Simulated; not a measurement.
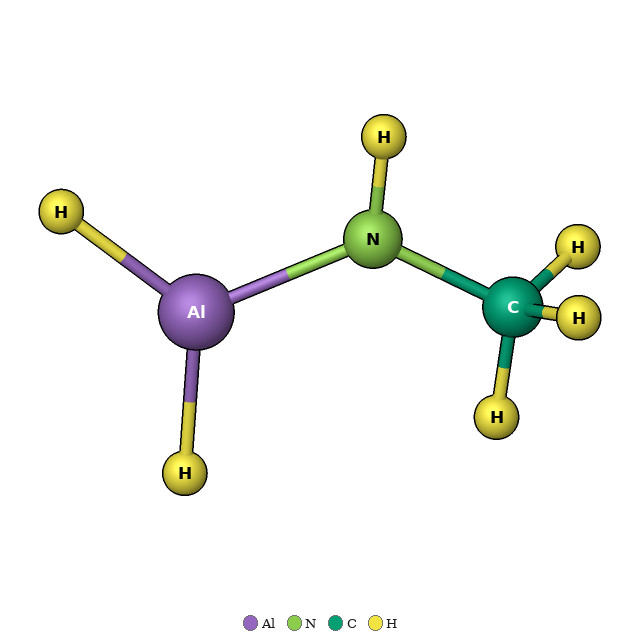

Sticks follow a distance rule. Harmonic vibrations computed with RKS PBE0-D4/def2-TZVP at a stationary point of the same level.

**How many imaginary frequencies does it have?**

A minimum: no imaginary frequency, and the lowest mode lies at 178 cm⁻¹.

**How many vibrational modes are there, and where do they lie?**

21 modes: 178, 218, 268, 537, 567, 594, 711, 783, 1083, 1141, 1157, 1398, 1457, 1485, 1514, 1929, 1936, 3008, 3054, 3105, 3599 cm⁻¹.

The PBE0-D4/def2-TZVP vibrational analysis behind this (9 atoms in its input) took 45 s of wall time on 4 threads of Arm Neoverse V2. The host was shared, so the time is rough. The program was a development build.
